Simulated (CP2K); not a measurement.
**C3H5N (SMILES CC=C=N) at PM6**

Aim: the vertical singlet–triplet gap of C3H5N at PM6, from 2 runs. 

The results are computed with CP2K 2026.2.

3 further runs of the same task are left out: 1 that didn't finish, 2 set aside as unsound or not needed.

## Step 1: The molecule

The species is C3H5N (9 atoms), meant as a singlet with charge 0. As SMILES, `CC=C=N`. Geometry: relaxed at PBE0-D4/def2-TZVP.

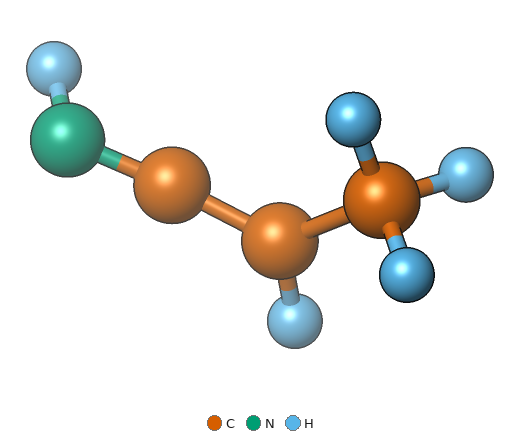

The structure, seen from a chosen angle (carbon orange, nitrogen teal, hydrogen blue).

## Step 2: Energy and forces at PM6

The input, job.inp:

```
&GLOBAL
  PROJECT job
  RUN_TYPE ENERGY_FORCE
  PRINT_LEVEL MEDIUM
&END GLOBAL
&FORCE_EVAL
  METHOD QS
  &DFT
    &QS
      METHOD PM6
      EPS_DEFAULT 1.0E-10
      &SE
        &COULOMB
          CUTOFF [angstrom] 50
          RC_RANGE [angstrom] 0
        &END COULOMB
        &EXCHANGE
          CUTOFF [angstrom] 50
          RC_RANGE [angstrom] 0
        &END EXCHANGE
      &END SE
    &END QS
    &POISSON
      PERIODIC NONE
      POISSON_SOLVER ANALYTIC
    &END POISSON
    &SCF
      SCF_GUESS ATOMIC
      EPS_SCF 1.0E-07
      MAX_SCF 150
      ADDED_MOS 2
      &DIAGONALIZATION
        ALGORITHM STANDARD
      &END DIAGONALIZATION
      &MIXING
        METHOD DIRECT_P_MIXING
        ALPHA 0.4
      &END MIXING
    &END SCF
    &PRINT
      &MOMENTS
        PERIODIC F
        REFERENCE COM
        MAX_MOMENT 1
      &END MOMENTS
      &MO ON
        ENERGIES T
        OCCUPATION_NUMBERS T
        NDIGITS 6
        &EACH
          QS_SCF 0
        &END EACH
        ADD_LAST NUMERIC
      &END MO
      &HIRSHFELD OFF
      &END HIRSHFELD
    &END PRINT
  &END DFT
  &SUBSYS
    &CELL
      ABC 17.7 19 20.6
      PERIODIC NONE
    &END CELL
    &COORD
      C     -0.018800     0.625600    -1.138400
      C      0.286800    -0.515100    -0.215100
      C      0.132500    -0.465400     1.080800
      N      0.103300    -0.373600     2.298700
      H     -0.795200     0.355000    -1.859700
      H     -0.362900     1.500100    -0.585400
      H      0.869700     0.915800    -1.706400
      H      0.651300    -1.450400    -0.627500
      H     -0.778200    -0.638300     2.735900
    &END COORD
    &TOPOLOGY
      &CENTER_COORDINATES
      &END CENTER_COORDINATES
    &END TOPOLOGY
  &END SUBSYS
  &PRINT
    &FORCES ON
    &END FORCES
  &END PRINT
&END FORCE_EVAL
```

Launch:

```console
OMP_NUM_THREADS=1 cp2k.psmp -i job.inp > job.out 2>&1
```

What it wrote:

```text
CP2K| version string:                                       CP2K version 2026.2
[...]
 GLOBAL| Method name                                                        CP2K
[...]
 GLOBAL| Run type                                                   ENERGY_FORCE
[...]
                             - Atoms:                                          9
[...]
                             - Spherical basis functions:                     21
[...]
 Number of electrons:                                                         22
[...]
     1 P_Mix/Diag. 0.40E+00    0.0     0.84759542       -16.0249454990 -1.60E+01
[...]
    21 DIIS/Diag.  0.29E-07    0.0     0.00000009       -22.5533273743 -6.39E-14
  *** SCF run converged in    21 steps ***
  Core-core repulsion energy [eV]:                           1312.06655159758020
  Core Hamiltonian energy [eV]:                              -980.27348286555821
  Two-electron integral energy [eV]:                        -1891.00063431478293
  Electronic energy [eV]:                                   -1925.77380002294990
  Total energy [eV]:                                         -613.70724842536958
  Atomic reference energy [eV]:                               615.21937335019106
  Heat of formation [kcal/mol]:                                34.87043191942923
[...]
 SE_DIPOLE| Moment [Debye]          1.68229626       0.40756835       1.09350946
 SE_DIPOLE| Derivative [a.u.]       0.00000000       0.00000000       0.00000000
 ENERGY| Total FORCE_EVAL ( QS ) energy [hartree]            -22.553327374326237
 FORCES| Atomic forces [hartree/bohr]
 FORCES|   Atom     x               y               z               |f|
 FORCES|      1  2.75786141E-03 -8.76772138E-03  6.76344029E-03   1.14115232E-02
 FORCES|      2  3.52066871E-04  1.69185821E-04 -1.37997608E-02   1.38052878E-02
 FORCES|      3  4.74171824E-03  6.59777728E-03 -2.15712483E-02   2.30506684E-02
 FORCES|      4 -9.82889955E-03 -2.25988491E-03  2.42087587E-02   2.62255285E-02
 FORCES|      5 -1.87999241E-03 -1.33747323E-03 -1.20305365E-03   2.60202694E-03
 FORCES|      6 -1.34217967E-03  4.41822820E-03  5.98026832E-04   4.65615966E-03
 FORCES|      7  2.67122661E-03  7.04828110E-04 -1.12987658E-03   2.98477057E-03
 FORCES|      8  2.06434847E-03 -7.50675097E-04 -8.06441014E-03   8.35821504E-03
 FORCES|      9  4.63850005E-04  1.22573520E-03  1.41981236E-02   1.42584816E-02
 FORCES| Sum    -4.44089210E-16 -9.71445147E-17 -4.68375339E-16
 FORCES| Total atomic force                                       6.52708006E-16
[...]
```

Wall time 1.3 s (1 thread of AMD EPYC 7R43 (Zen 3), shared host); peak memory 0.18 GiB.

## Step 3: The triplet, same level

The input, job.inp:

```
&GLOBAL
 PROJECT_NAME job
 RUN_TYPE ENERGY_FORCE
 PRINT_LEVEL MEDIUM
&END GLOBAL
&FORCE_EVAL
 METHOD Quickstep
 &DFT
  MULTIPLICITY 3
  UKS T
  &QS
   METHOD PM6
   EPS_DEFAULT 1.0E-10
   &SE
    &COULOMB
     CUTOFF [angstrom] 50
     RC_RANGE [angstrom] 0
    &END COULOMB
    &EXCHANGE
     CUTOFF [angstrom] 50
     RC_RANGE [angstrom] 0
    &END EXCHANGE
   &END SE
  &END QS
  &POISSON
   PERIODIC NONE
   POISSON_SOLVER ANALYTIC
  &END POISSON
  &SCF
   SCF_GUESS ATOMIC
   EPS_SCF 1.0E-07
   MAX_SCF 40
   &OT
    MINIMIZER CG
    PRECONDITIONER FULL_SINGLE_INVERSE
   &END OT
   &OUTER_SCF
    EPS_SCF 1.0E-07
    MAX_SCF 10
   &END OUTER_SCF
  &END SCF
  &PRINT
   &MOMENTS
    PERIODIC F
    REFERENCE COM
    MAX_MOMENT 1
   &END MOMENTS
   &MO_CUBES
    NLUMO 3
    NHOMO -1
    WRITE_CUBE F
   &END MO_CUBES
   &HIRSHFELD OFF
   &END HIRSHFELD
  &END PRINT
 &END DFT
 # atoms, cell and kinds
 &SUBSYS
  &CELL
   ABC 17.7 19 20.6
   PERIODIC NONE
  &END CELL
  &COORD
   C     -0.018800     0.625600    -1.138400
   C      0.286800    -0.515100    -0.215100
   C      0.132500    -0.465400     1.080800
   N      0.103300    -0.373600     2.298700
   H     -0.795200     0.355000    -1.859700
   H     -0.362900     1.500100    -0.585400
   H      0.869700     0.915800    -1.706400
   H      0.651300    -1.450400    -0.627500
   H     -0.778200    -0.638300     2.735900
  &END COORD
  &TOPOLOGY
   &CENTER_COORDINATES
   &END CENTER_COORDINATES
  &END TOPOLOGY
 &END SUBSYS
 # extra output
 &PRINT
  &FORCES ON
  &END FORCES
 &END PRINT
&END FORCE_EVAL
```

Launch:

```console
OMP_NUM_THREADS=1 cp2k.psmp -i job.inp > job.out 2>&1
```

What it wrote:

```text
CP2K| version string:                                       CP2K version 2026.2
[...]
 GLOBAL| Method name                                                        CP2K
[...]
 GLOBAL| Run type                                                   ENERGY_FORCE
[...]
                             - Atoms:                                          9
[...]
                             - Spherical basis functions:                     21
[...]
 Number of electrons:                                                         12
[...]
     1 OT CG       0.80E-01    0.0     0.16518149       -17.7860037870 -1.78E+01
[...]
    31 OT CG       0.61E+00    0.0     0.00000008       -22.4814753066 -2.58E-12
  *** SCF run converged in    31 steps ***
  Core-core repulsion energy [eV]:                           1312.06655159758020
  Core Hamiltonian energy [eV]:                              -976.14347640738492
  Two-electron integral energy [eV]:                        -1895.35025883773005
  Electronic energy [eV]:                                   -1923.81860582624972
  Total energy [eV]:                                         -611.75205422866975
  Atomic reference energy [eV]:                               615.21937335019106
  Heat of formation [kcal/mol]:                                79.95828478537787
[...]
 SE_DIPOLE| Moment [Debye]          1.37465945       0.16937296       1.25626085
 SE_DIPOLE| Derivative [a.u.]       0.00000000       0.00000000       0.00000000
 *** WARNING in qs_scf_post_se.F:140 :: Printing of MO cube files not ***
 *** implemented for Semi-Empirical method.                           ***
 ENERGY| Total FORCE_EVAL ( QS ) energy [hartree]            -22.481475306567162
 FORCES| Atomic forces [hartree/bohr]
 FORCES|   Atom     x               y               z               |f|
 FORCES|      1  2.75625964E-03 -1.40295370E-02  1.36054376E-02   1.97365855E-02
 FORCES|      2  1.82954785E-02  2.50150080E-03 -1.48295131E-01   1.49440382E-01
 FORCES|      3 -8.87309319E-03  1.56020634E-02  1.43015311E-01   1.44137210E-01
 FORCES|      4 -1.55713801E-02 -7.42567109E-03 -1.89466445E-02   2.56238913E-02
 FORCES|      5 -1.98658811E-03 -1.77756918E-03 -1.65889318E-03   3.13977882E-03
 FORCES|      6 -1.50803233E-03  4.66944143E-03  8.91395585E-04   4.98722677E-03
 FORCES|      7  3.22683589E-03  7.73873091E-05 -1.32371332E-03   3.48864954E-03
 FORCES|      8  8.80071579E-04 -1.80920637E-03 -7.33719533E-03   7.60803450E-03
 FORCES|      9  2.78044811E-03  2.19159064E-03  2.00494330E-02   2.03596101E-02
 FORCES| Sum    -3.60822483E-16 -8.22258928E-16 -5.41233725E-16
 FORCES| Total atomic force                                       1.04844483E-15
[...]
```

Wall time 3.9 s (1 thread of AMD EPYC 7R43 (Zen 3), shared host); peak memory 0.18 GiB.

## Step 4: Outcome

Level: PM6.

| quantity | value |
| --- | --- |
| singlet: total energy | -22.55333 Eh |
| singlet: dipole moment | 2.05 D |
| singlet: HOMO energy | -9.16 eV |
| singlet: LUMO energy | 0.87 eV |
| singlet: HOMO–LUMO gap | 10.04 eV |
| singlet: heat of formation at this unrelaxed shape | 34.9 kcal/mol |
| singlet: largest force on an atom | 1.349 eV/Å |
| triplet: total energy | -22.48148 Eh |
| triplet: dipole moment | 1.87 D |
| triplet: heat of formation at this unrelaxed shape | 80.0 kcal/mol |
| triplet: largest force on an atom | 7.685 eV/Å |
| vertical energy of the triplet above the singlet | 1.955 eV |

At this shape the triplet lies 1.96 eV (189 kJ/mol) above the singlet. The largest force (singlet) is 1.35 eV/Å: the shape isn't a stationary point for this species at this level.
